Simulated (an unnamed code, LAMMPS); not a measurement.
# How settings change the result for glassy 29TiO2-71Al2O3 (mol %) (137 atoms), part 2 of 4

Aim: see how far forces, energy, pressure and gap of glassy 29TiO2-71Al2O3 (mol %) (137 atoms) move when the settings change, and what each change costs. A setting counts as converged where the r.m.s. difference of forces stays under 1 % of the r.m.s. force.

unnamed code; Kohn-Sham DFT, PBE, PAW (set soft_2), plane waves.

The cell: 9 Ti, 44 Al and 84 O. The quench rate of 1000 K/ps is orders of magnitude faster than experiment. The network of bonds at the start is that of the classical potential that made the cell. Only the Γ point is sampled in the main run, in a cell whose shortest periodic width is 11 Å.

So far. Step 3 (Plane-wave single point): The r.m.s. force component of 1.0 eV/Å and the pressure of 11 GPa set the scale for the differences below.

### 4. Spin polarised

Spin is switched on, but no starting moments are typed.

Contents of input.yaml:

```yaml
crystal:
  lattice:
    - [11.39863, 0.0, 0.0]
    - [0.0, 11.39863, 0.0]
    - [0.0, 0.0, 11.39863]
  atoms:
    [... the 137 atom lines of step 3 ...]
kpoints:
  mp_grid: { grid: [1, 1, 1] }
hamiltonian:
  xc: pbe
scf:
  occupations: { method: fixed }
output:
  forces: true
  stress: true
  populations: intrinsic
  dos:
    method: { smearing: { sigma: 0.1 } }
    de: 0.1
    projected: { site_lists: { Al: [Al], O: [O], Ti: [Ti] } }
  eigenvalues: true
magnetization:
  spin_polarized: true
```

Run with:

```sh
> dft run input.yaml --threads 8 --pin off --max-ram 15872MiB --backend cpu --events-out ev --progress --plain --runs-dir out
```

Numbers of over 12 decimals in the logs are rounded to 6 here.

Log:

```text
[...]
Crystal: 137 atoms, lattice volume = 1481.010 Å³
Basis set: ecut = 420 eV, 28887 PW (Γ), exchange–correlation on 160×160×160 points (8 copies of the dense FFT grid, shifted against one another)
Bands: 509, of which v1, the nominal top of the filled ones, is band 372 counted from 1 (371 counted from 0)
Symmetry: 1 space group operations
[...]
k-points: 1
[...]
SCF iter   1: F=—  HF=-94054.683718 eV  |F-HF|=—  |Δ(HF+E_count)|=         —  Δρ=5.75e-2 (↑5.75e-2 ↓5.75e-2)  dr2=2.58e2  dr2_m=0.00e0  M=0.000 μB ∫|m|=0.000 μB  β_m=0.30  ethr=3.10e-3  ⟨swp⟩=4.0  Hψ=1782  notcnv=0  defer=128
[...]
spin=Collinear: Resta preconditioning applied to the charge; magnetization (m = ρ↑ − ρ↓) channel mixes plain (no charge-response kernel on spin).
SCF iter   2: F=—  HF=-94001.957661 eV  |F-HF|=—  |Δ(HF+E_count)|=    5.27e1  Δρ=3.06e-2 (↑3.06e-2 ↓3.06e-2)  dr2=7.59e1  dr2_m=0.00e0  M=0.000 μB ∫|m|=0.000 μB  β_m=0.45  ethr=3.10e-3  ⟨swp⟩=2.0  Hψ=959  notcnv=0  defer=131
SCF iter   3: F=—  HF=-93983.568604 eV  |F-HF|=—  |Δ(HF+E_count)|=    1.84e1  Δρ=1.75e-2 (↑1.75e-2 ↓1.75e-2)  dr2=1.79e1  dr2_m=0.00e0  M=0.000 μB ∫|m|=0.000 μB  β_m=0.45  ethr=3.10e-3  ⟨swp⟩=2.0  Hψ=724  notcnv=0  defer=133
[...]
SCF iter  15: F=—  HF=-93981.383741 eV  |F-HF|=—  |Δ(HF+E_count)|=   4.49e-7  Δρ=1.74e-6 (↑1.74e-6 ↓1.74e-6)  dr2=2.06e-7  dr2_m=0.00e0  M=0.000 μB ∫|m|=0.000 μB  β_m=0.62  ethr=1.95e-10  ⟨swp⟩=2.0  Hψ=724  notcnv=0  defer=128
SCF iter  16: F=-93981.383741 eV  HF=-93981.383741 eV  |F-HF|=7.25e-9  |Δ(HF+E_count)|=   7.29e-8  Δρ=1.03e-6 (↑1.03e-6 ↓1.03e-6)  dr2=6.92e-8  dr2_m=0.00e0  M=0.000 μB ∫|m|=0.000 μB  ethr=1.34e-11  ⟨swp⟩=16.0  Hψ=3078  notcnv=0
SCF 1 converged in 16 iterations: F = -93981.383741 eV  dr2 = 6.92e-8
[...]
SCF converged after 16 iterations
Magnetization: 0.0000 μB (372.0000 up, 372.0000 down)
Absolute magnetization: 0.0000 μB (∫|ρ↑−ρ↓|)
[...]
Per-site moments (μB) at R_I (Å): [(0.0, 0.763642), (0.0, 0.699622), (0.0, 0.767301), (0.0, 0.745469), (0.0, 0.756195), (0.0, 0.757628), (0.0, 0.718716), (0.0, 0.742131), [...]
Free energy (F): -93981.383741 eV
[...]
Internal energy: -93981.383741 eV  (E = F + TS)
E sigma→0 (E₀):  -93981.383741 eV
Fermi energy:    6.508107 eV
[...]
Σ components = -93981.383741   (vs F -93981.383741, Δ=0.00e0)
--- Forces (eV/Å), atoms counted from 1 ---
  atom   1  Ti    -0.51753366     0.66220076     0.15012608
  atom   2  Ti    -1.70007201    -2.60864598     0.39308395
  atom   3  Ti    -1.44388411     0.01005761     1.46361631
  atom   4  Ti    -1.50493098    -0.71762397     1.79473293
[...]
atom 137  O      0.87055815    -1.26956708    -0.05206119
  max |Σ_I F_I| component: 1.95e-5 eV/Å
--- Stress (GPa, compression-positive) ---
       12.220484       0.166032       0.529285
        0.166020      11.992834       1.328434
        0.529298       1.328425       9.337366
  P = ⅓ Tr σ = 11.1836 GPa (111.836 kbar)
--- Band table (eV) ---
[...]
--- intrinsic populations: 137 sites ---
  site symbol       q [e]    m [muB]
     0     Ti     10.5292     0.0000
     1     Ti     10.6493     0.0000
     2     Ti     10.5610     0.0000
[...]
136      O      6.9618     0.0000
  spilling = -0.000000 (of n_electrons = 744.000000)
```

Wall time 84 s (8 threads of Intel Xeon Platinum 8488C (Sapphire Rapids), shared host); peak memory 3.6 GiB; 10 min of CPU time.

The program notes that spin was on with no starting moments.

Forces differ from the reference by 0.021 meV/Å r.m.s., 0.002 % of their size. It took 84 s and 16 cycles; the reference's time can't be set against it, since the two runs asked for unlike analyses. The run ended on the unpolarised solution; from a start without moments that doesn't show that none is preferred.

Read from the output:

```
free energy                                      : -93981.3837 eV
free energy per atom                             : -685.9955 eV/atom
SCF cycles                                       : 16
pressure                                         : 11.18 GPa
r.m.s. force component                           : 1.031 eV/Å
longest force                                    : 4.22 eV/Å
Fermi energy                                     : 6.508 eV
gap (highest filled to lowest empty level) : 1.751 eV
```

Length of the force by element and coordination:

```tsv
element	coordination	atoms	mean length of the force (eV/Å)	spread	least	most
Al	all	44	1.85	0.796	0.384	4.22
Al	4	24	1.90	0.695	0.810	3.60
Al	5	20	1.79	0.899	0.384	4.22
O	all	84	1.44	0.669	0.124	3.41
O	2	13	1.91	0.840	0.552	3.41
O	3	66	1.38	0.599	0.124	3.33
O	4	5	0.999	0.358	0.632	1.62
Ti	all	9	2.08	0.972	0.831	3.75
Ti	4	1	3.14	0	3.14	3.14
Ti	5	4	2.23	1.11	0.854	3.75
Ti	6	4	1.66	0.634	0.831	2.45
```

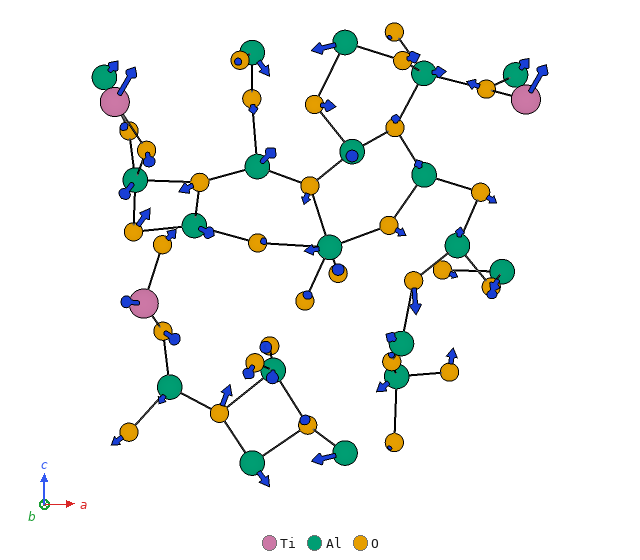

Forces as arrows; the longest in the cell is 4.22 eV/Å. Drawn is a slice 4 Å thick, seen along the normal of the ac plane.

Intrinsic-atomic-orbital charges by element and coordination:

```tsv
element	coordination	atoms	mean charge (e)	spread	least	most
Al	all	44	1.33	0.0295	1.27	1.39
Al	4	24	1.34	0.0291	1.27	1.39
Al	5	20	1.31	0.0204	1.28	1.34
O	all	84	-0.849	0.0712	-0.962	-0.651
O	2	13	-0.810	0.0956	-0.962	-0.651
O	3	66	-0.857	0.064	-0.941	-0.713
O	4	5	-0.839	0.0486	-0.889	-0.749
Ti	all	9	1.44	0.0394	1.35	1.50
Ti	4	1	1.35	0	1.35	1.35
Ti	5	4	1.45	0.0157	1.43	1.47
Ti	6	4	1.45	0.0316	1.42	1.50
```

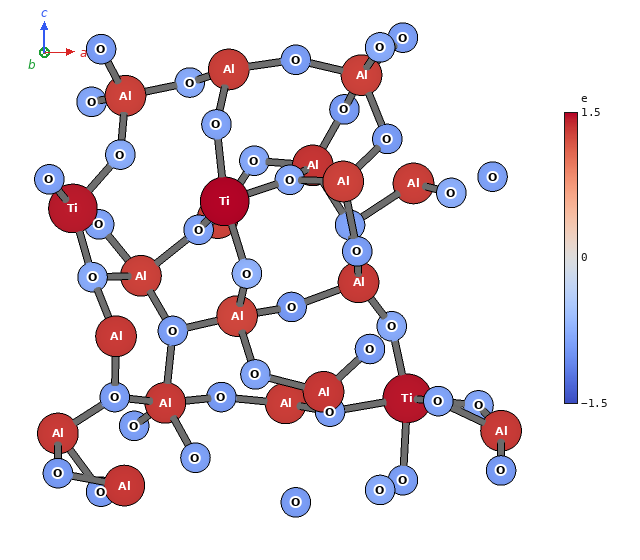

Atoms coloured by intrinsic-atomic-orbital charge. Drawn is a slice 4 Å thick, seen along the normal of the ac plane. Bonds to atoms that aren't drawn are left out.

States in the cell by windows of 1 eV, zero at the Fermi level; the larger projections on atomic orbitals stand beside the total:

```tsv
from (eV)	to (eV)	total up	total down	O p	Ti d	Al p	O s
-18	-17	31.0	31.0	0.3	1.2	7.5	50.3
-17	-16	12.1	12.1	0.1	0.4	2.4	20.1
-16	-15	2.4	2.4	0.0	0.1	0.5	4.0
-15	-8	0.0	0.0	0.0	0.0	0.0	0.0
-8	-7	10.0	10.0	15.1	0.5	1.1	0.4
-7	-6	22.9	22.9	34.4	1.4	3.7	1.1
-6	-5	31.7	31.7	48.8	2.9	7.0	1.3
-5	-4	41.2	41.2	66.8	4.5	7.0	1.2
-4	-3	46.2	46.2	79.7	4.3	4.9	1.1
-3	-2	47.4	47.4	86.5	2.7	2.7	0.8
-2	-1	36.2	36.2	67.8	1.6	1.4	0.5
-1	0	15.7	15.7	29.5	0.6	0.6	0.2
0	1	0.7	0.7	1.4	0.0	0.0	0.0
1	2	1.6	1.6	0.4	2.5	0.0	0.0
2	3	12.5	12.5	3.6	19.7	0.6	0.3
3	4	13.0	13.0	3.9	18.6	0.9	0.9
4	5	11.3	11.3	3.9	13.0	1.9	1.9
```

With fixed occupations the program's Fermi level is the highest filled level; weight inside the gap is the broadening of levels at its edges.

Between -26 and -18 eV lie 77 more states.

The stored curve holds about 672 of the 744 electrons; the rest, give or take the few that broadening carries across the Fermi level, lie in deeper levels below its range.

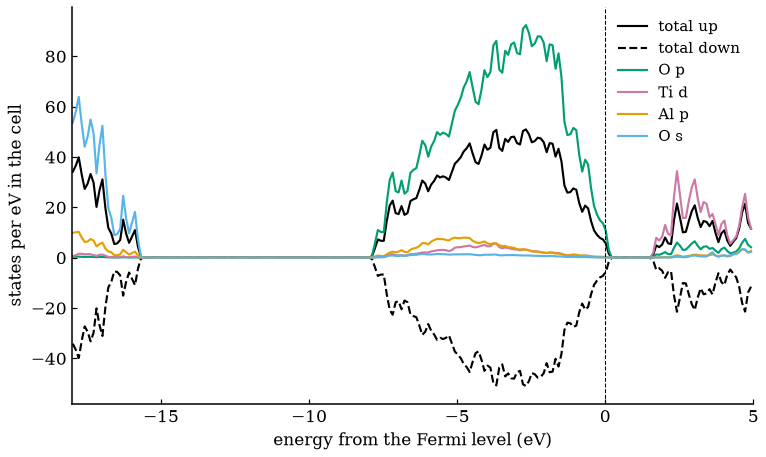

Total and projected density of states, with the broadening of the input. Down spins are drawn downwards.

The levels nearest the highest filled one (over half full), pooled over k-points and spins:

```tsv
level less the highest filled one (eV)	occupation
-0.266	1
-0.266	1
-0.138	1
-0.138	1
0	1
0	1
1.75	0
1.75	0
1.97	0
1.97	0
2.08	0
2.08	0
```

### 5. JTH PAW set (1380 eV)

Another set of potentials is tried, to see how much of the result hangs on them. Both sets freeze the same number of core electrons. Besides, the cutoff goes from 420 to 1380 eV.

This step: Kohn-Sham DFT, PBE, PAW (jth set), plane waves (unnamed code).

input.yaml, the sections that differ from step 4:

```yaml
hamiltonian:
  xc: pbe
  pseudopotentials: { kind: paw, source: jth }
output:
  forces: true
  stress: true
  populations: true
  dos:
    method: { smearing: { sigma: 0.15 } }
    de: 0.1
    projected: { site_lists: { Al: [Al], O: [O], Ti: [Ti] } }
  eigenvalues: true
# crystal, kpoints, scf: as in step 4
# magnetization: removed
```

Log:

```text
Warning: <dir> the checks of this Ti dataset prove no rule for summing its radial tables, as where they were carried onto another mesh than they were made on, and Gregory's rule is taken, under which a leading mesh point left out moves its sums only by what lay on the interval it spanned. [...]
Warning: <dir> the checks of this Al dataset prove no rule for summing its radial tables, as where they were carried onto another mesh than they were made on, and Gregory's rule is taken, under which a leading mesh point left out moves its sums only by what lay on the interval it spanned. [...]
Warning: <dir> the checks of this O dataset prove no rule for summing its radial tables, as where they were carried onto another mesh than they were made on, and Gregory's rule is taken, under which a leading mesh point left out moves its sums only by what lay on the interval it spanned. [...]
Ti: projections on atomic orbitals take those of the free atom [Ne] 3s2 3p6 3d2 4s2, of charge +0.00 (hamiltonian.pseudopotentials.projection_atoms); the dataset's partial waves leave at most 1.9e-4 of an orbital's norm unspanned inside its sphere
[...]
Crystal: 137 atoms, lattice volume = 1481.010 Å³
Basis set: ecut = 1380 eV, 172389 PW (Γ), exchange–correlation on 288×288×288 points (8 copies of the dense FFT grid, shifted against one another)
Bands: 509, of which v1, the nominal top of the filled ones, is band 372 counted from 1 (371 counted from 0)
Symmetry: 1 space group operations
[...]
k-points: 1
[...]
SCF iter   1: F=—  HF=-94041.846748 eV  |F-HF|=—  |Δ(HF+E_count)|=         —  Δρ=1.25e-1  dr2=2.41e2  ethr=3.10e-3  ⟨swp⟩=7.0  Hψ=2610  notcnv=0  defer=129
[...]
SCF iter  16: F=—  HF=-93975.803919 eV  |F-HF|=—  |Δ(HF+E_count)|=   7.68e-8  Δρ=3.23e-6  dr2=1.79e-7  ethr=1.34e-11  ⟨swp⟩=19.0  Hψ=3693  notcnv=0
SCF iter  17: F=-93975.803919 eV  HF=-93975.803919 eV  |F-HF|=1.29e-8  |Δ(HF+E_count)|=   2.68e-9  Δρ=1.01e-6  dr2=1.27e-8  ethr=1.34e-11  ⟨swp⟩=2.0  Hψ=1630  notcnv=0
SCF 1 converged in 17 iterations: F = -93975.803919 eV  dr2 = 1.27e-8
[...]
SCF converged after 17 iterations
Free energy (F): -93975.803919 eV
[...]
Internal energy: -93975.803919 eV  (E = F + TS)
E sigma→0 (E₀):  -93975.803919 eV
Fermi energy:    6.529099 eV
[...]
Σ components = -93975.803919   (vs F -93975.803919, Δ=0.00e0)
--- Forces (eV/Å), atoms counted from 1 ---
  atom   1  Ti    -0.52559652     0.66142900     0.16584972
  atom   2  Ti    -1.70803787    -2.63961591     0.43143606
  atom   3  Ti    -1.46408344     0.01693270     1.43050852
  atom   4  Ti    -1.49525113    -0.75795753     1.78376250
[...]
atom 137  O      0.94484354    -1.30060791    -0.05578891
  max |Σ_I F_I| component: 4.95e-5 eV/Å
--- Stress (GPa, compression-positive) ---
       12.995752       0.165383       0.547201
        0.165383      12.761878       1.298548
        0.547201       1.298548      10.045042
  P = ⅓ Tr σ = 11.9342 GPa (119.342 kbar)
--- Band table (eV) ---
[...]
--- Löwdin populations: 137 sites ---
  site symbol       q [e]
     0     Ti     10.5218
     1     Ti     10.6491
     2     Ti     10.5496
[...]
136      O      6.8750
  spilling = 0.006943 (of n_electrons = 744.000000)
```

Elapsed: 89 s, on 8 threads; peak memory 13 GiB.

Notices of the run: radial quadrature taken.

Keys that differ from the reference: hamiltonian.pseudopotentials.kind = "paw" and hamiltonian.pseudopotentials.source = "jth".

Forces differ from the reference by 45 meV/Å r.m.s., 4.3 % of their size; the pressure by +0.75 GPa and the gap by -0.0083 eV. It took 89 s and 17 cycles; the reference's time can't be set against it, since the two runs asked for unlike analyses.

### 6. K-mesh 2×2×2

A denser mesh tests the sampling of the Brillouin zone.

This step: Kohn-Sham DFT, PBE, PAW (set soft_2), plane waves (unnamed code).

input.yaml, as its differences from that of step 5:

```diff
@@ -8,6 +8,5 @@
 kpoints:
-  mp_grid: { grid: [1, 1, 1] }
+  mp_grid: { grid: [2, 2, 2] }
 hamiltonian:
   xc: pbe
-  pseudopotentials: { kind: paw, source: jth }
 scf:
```

Log:

```text
[...]
Crystal: 137 atoms, lattice volume = 1481.010 Å³
Basis set: ecut = 420 eV, 28887 PW (Γ), exchange–correlation on 160×160×160 points (8 copies of the dense FFT grid, shifted against one another)
Bands: 509, of which v1, the nominal top of the filled ones, is band 372 counted from 1 (371 counted from 0)
Symmetry: 1 space group operations
[...]
k-points: 8
[...]
SCF iter   1: F=—  HF=-93981.544539 eV  |F-HF|=—  |Δ(HF+E_count)|=         —  Δρ=3.90e-3  dr2=3.05e-1  ethr=1.77e-3  ⟨swp⟩=5.0  Hψ=14335  notcnv=0  defer=1071
[...]
SCF iter  10: F=—  HF=-93981.497606 eV  |F-HF|=—  |Δ(HF+E_count)|=   9.70e-7  Δρ=6.65e-6  dr2=7.71e-7  ethr=2.98e-10  ⟨swp⟩=2.0  Hψ=5950  notcnv=0  defer=1030
SCF iter  11: F=-93981.497607 eV  HF=-93981.497607 eV  |F-HF|=4.50e-8  |Δ(HF+E_count)|=   1.52e-7  Δρ=2.42e-6  dr2=9.10e-8  ethr=1.34e-11  ⟨swp⟩=15.4  Hψ=25999  notcnv=0
SCF 1 converged in 11 iterations: F = -93981.497607 eV  dr2 = 9.10e-8
[...]
SCF converged after 11 iterations
Free energy (F): -93981.497607 eV
[...]
Internal energy: -93981.497607 eV  (E = F + TS)
E sigma→0 (E₀):  -93981.497607 eV
Fermi energy:    6.507737 eV
[...]
Σ components = -93981.497607   (vs F -93981.497607, Δ=0.00e0)
--- Forces (eV/Å), atoms counted from 1 ---
  atom   1  Ti    -0.51776507     0.65585082     0.16103833
  atom   2  Ti    -1.70202349    -2.59764108     0.38873387
  atom   3  Ti    -1.43959174     0.00996605     1.45493462
  atom   4  Ti    -1.49033908    -0.74117665     1.78781772
[...]
atom 137  O      0.87274968    -1.26845935    -0.05289838
  max |Σ_I F_I| component: 5.21e-5 eV/Å
--- Stress (GPa, compression-positive) ---
       12.241791       0.170377       0.531625
        0.170365      12.003575       1.323453
        0.531638       1.323444       9.339362
  P = ⅓ Tr σ = 11.1949 GPa (111.949 kbar)
--- Band table (eV; the first three rows and the last of 8) ---
[...]
--- Löwdin populations: 137 sites ---
  site symbol       q [e]
     0     Ti     10.5152
     1     Ti     10.6352
     2     Ti     10.5474
[...]
136      O      6.8876
  spilling = 0.007109 (of n_electrons = 744.000000)
```

Wall time 2.5 min (8 threads); peak memory 12 GiB; 16 min of CPU time.

The program notes that it cut back its work space to fit the memory limit.

Forces differ from the reference by 4.2 meV/Å r.m.s., 0.40 % of their size, within a tolerance of 1 %; the energy by -0.83 meV/atom. It took 2.5 min and 11 cycles; the reference's time can't be set against it, since the two runs asked for unlike analyses.

### 7. Cutoff 600 eV

A higher cutoff tests whether the basis of the reference is converged. It goes from 420 to 600 eV.

input.yaml, as its differences from that of step 6:

```diff
@@ -8,3 +8,3 @@
 kpoints:
-  mp_grid: { grid: [2, 2, 2] }
+  mp_grid: { grid: [1, 1, 1] }
 hamiltonian:
@@ -22 +22,3 @@
   eigenvalues: true
+basis:
+  ecutwfc: "600 eV"
```

Log:

```text
[...]
Crystal: 137 atoms, lattice volume = 1481.010 Å³
Basis set: ecut = 600 eV, 49509 PW (Γ), exchange–correlation on 192×192×192 points (8 copies of the dense FFT grid, shifted against one another)
Bands: 509, of which v1, the nominal top of the filled ones, is band 372 counted from 1 (371 counted from 0)
Symmetry: 1 space group operations
[...]
k-points: 1
[...]
SCF iter   1: F=—  HF=-93981.958956 eV  |F-HF|=—  |Δ(HF+E_count)|=         —  Δρ=4.02e-3  dr2=3.10e-1  ethr=1.77e-3  ⟨swp⟩=5.0  Hψ=1804  notcnv=0  defer=134
[...]
SCF iter  10: F=—  HF=-93981.907161 eV  |F-HF|=—  |Δ(HF+E_count)|=   8.86e-7  Δρ=6.57e-6  dr2=7.71e-7  ethr=3.25e-10  ⟨swp⟩=2.0  Hψ=730  notcnv=0  defer=131
SCF iter  11: F=-93981.907161 eV  HF=-93981.907161 eV  |F-HF|=4.66e-8  |Δ(HF+E_count)|=   1.89e-7  Δρ=2.39e-6  dr2=9.28e-8  ethr=1.34e-11  ⟨swp⟩=16.0  Hψ=3206  notcnv=0
SCF 1 converged in 11 iterations: F = -93981.907161 eV  dr2 = 9.28e-8
[...]
SCF converged after 11 iterations
Free energy (F): -93981.907161 eV
[...]
Internal energy: -93981.907161 eV  (E = F + TS)
E sigma→0 (E₀):  -93981.907161 eV
Fermi energy:    6.508015 eV
[...]
Σ components = -93981.907161   (vs F -93981.907161, Δ=0.00e0)
--- Forces (eV/Å), atoms counted from 1 ---
  atom   1  Ti    -0.51752484     0.66147313     0.14955172
  atom   2  Ti    -1.69804484    -2.60635792     0.38934919
  atom   3  Ti    -1.44306416     0.00975406     1.46365539
  atom   4  Ti    -1.50512892    -0.71649726     1.79450540
[...]
atom 137  O      0.87089657    -1.27001086    -0.05131641
  max |Σ_I F_I| component: 5.74e-5 eV/Å
--- Stress (GPa, compression-positive) ---
       12.226438       0.165966       0.528871
        0.165954      11.997058       1.327266
        0.528885       1.327257       9.338615
  P = ⅓ Tr σ = 11.1874 GPa (111.874 kbar)
--- Band table (eV) ---
[...]
--- Löwdin populations: 137 sites ---
  site symbol       q [e]
     0     Ti     10.5157
     1     Ti     10.6355
     2     Ti     10.5487
[...]
136      O      6.8869
  spilling = 0.007153 (of n_electrons = 744.000000)
```

Elapsed: 25 s, on 8 threads; peak memory 3.7 GiB.

Forces differ from the reference by 0.94 meV/Å r.m.s., 0.091 % of their size, well within a tolerance of 1 %; the energy by -3.8 meV/atom. It took 25 s and 11 cycles; the reference's time can't be set against it, since the two runs asked for unlike analyses.

### 8. Functional BLYP

BLYP pairs Becke exchange with LYP correlation, a common choice for molecules and liquids; it tends to underbind solids.

This step: Kohn-Sham DFT, BLYP, PAW (set soft_2), plane waves (unnamed code).

input.yaml, the sections that differ from step 7:

```yaml
hamiltonian:
  xc: blyp
output:
  forces: true
  stress: true
  populations: true
  dos:
    method: { smearing: { sigma: 0.08 } }
    de: 0.1
    projected: { site_lists: { Al: [Al], O: [O], Ti: [Ti] } }
  eigenvalues: true
# crystal, kpoints, scf: as in step 7
# basis: removed
```

Log:

```text
[...]
Crystal: 137 atoms, lattice volume = 1481.010 Å³
Basis set: ecut = 420 eV, 28887 PW (Γ), exchange–correlation on 160×160×160 points (8 copies of the dense FFT grid, shifted against one another)
Bands: 509, of which v1, the nominal top of the filled ones, is band 372 counted from 1 (371 counted from 0)
Symmetry: 1 space group operations
[...]
k-points: 1
[...]
SCF iter   1: F=—  HF=-94362.115526 eV  |F-HF|=—  |Δ(HF+E_count)|=         —  Δρ=1.89e-2  dr2=3.75e0  ethr=1.77e-3  ⟨swp⟩=4.0  Hψ=1792  notcnv=0  defer=132
[...]
SCF iter  12: F=—  HF=-94361.067731 eV  |F-HF|=—  |Δ(HF+E_count)|=   8.36e-8  Δρ=2.56e-6  dr2=1.28e-7  ethr=8.54e-11  ⟨swp⟩=2.0  Hψ=640  notcnv=0  defer=128
SCF iter  13: F=-94361.067731 eV  HF=-94361.067731 eV  |F-HF|=2.18e-9  |Δ(HF+E_count)|=   4.86e-9  Δρ=1.08e-6  dr2=2.32e-8  ethr=1.34e-11  ⟨swp⟩=17.0  Hψ=2808  notcnv=0
SCF 1 converged in 13 iterations: F = -94361.067731 eV  dr2 = 2.32e-8
[...]
SCF converged after 13 iterations
Free energy (F): -94361.067731 eV
[...]
Internal energy: -94361.067731 eV  (E = F + TS)
E sigma→0 (E₀):  -94361.067731 eV
Fermi energy:    6.827878 eV
[...]
Σ components = -94361.067731   (vs F -94361.067731, Δ=0.00e0)
--- Forces (eV/Å), atoms counted from 1 ---
  atom   1  Ti    -0.55676385     0.68367825     0.19014112
  atom   2  Ti    -1.66821515    -2.71089268     0.36479755
  atom   3  Ti    -1.46139658    -0.01817973     1.43548287
  atom   4  Ti    -1.46391173    -0.72281487     1.80668499
[...]
atom 137  O      0.85485135    -1.28464090    -0.04881862
  max |Σ_I F_I| component: 1.32e-4 eV/Å
--- Stress (GPa, compression-positive) ---
       15.099560       0.179382       0.508210
        0.179410      14.983445       1.360055
        0.508179       1.360076      12.380927
  P = ⅓ Tr σ = 14.1546 GPa (141.546 kbar)
--- Band table (eV) ---
[...]
--- Löwdin populations: 137 sites ---
  site symbol       q [e]
     0     Ti     10.5082
     1     Ti     10.6283
     2     Ti     10.5374
[...]
136      O      6.9048
  spilling = 0.006877 (of n_electrons = 744.000000)
```

Wall time 17 s (8 threads); peak memory 2.4 GiB.

Forces differ from the reference by 73 meV/Å r.m.s., 7.1 % of their size; the pressure by +3.0 GPa and the gap by -0.072 eV.

[end of part 2 of 4]

[Logs are printed without paths, hosts, clocks, repeated set-up lines and the standing remarks that a program may print on its own settings, such as how far it seeks lower states.]

[Hosts, paths, dates, database ids (printed as entryN), source tags and the programs' standing remarks are cut or masked in the printed files.]
